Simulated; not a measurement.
# The network of 94B₂O₃–6CaO (mol %) glass

A 94B₂O₃–6CaO (mol %) glass at 2.08 g/cm³. 77 atoms were melted at 3000 K with Guillot and Sator's pair potential (2007) with the boron terms of Wang and co-workers (2018) and cooled to 300 K at 20 K/ps; the structure is a snapshot at 300 K.

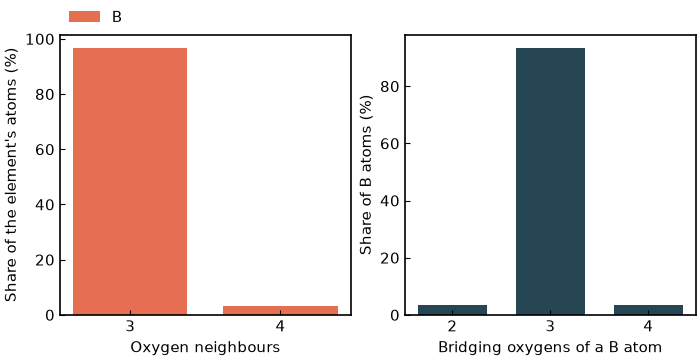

Of the 30 B atoms 29 have three oxygen neighbours and 1 has four. Bonds to Ca aren't counted here. An oxygen bridges where it is bound to two or more B atoms: 45 of the 46 oxygens do, 1 hangs on one such atom. On average a B atom has 3.00 bridging oxygens. Neighbouring units (each a B atom with its oxygens) share one corner each, never an edge. Real B₂O₃ glass holds many flat rings of three boron atoms (boroxol rings); in this cell there are none.

Unless a measurement is named, the values are calculated.

The run (SCF, PBEsol, CaB30O46, 77 atoms, k-mesh 1×1×1, cutoff 420 eV) took 4.3 s on 4 threads of AMD EPYC 7R13 (Zen 3), shared host.
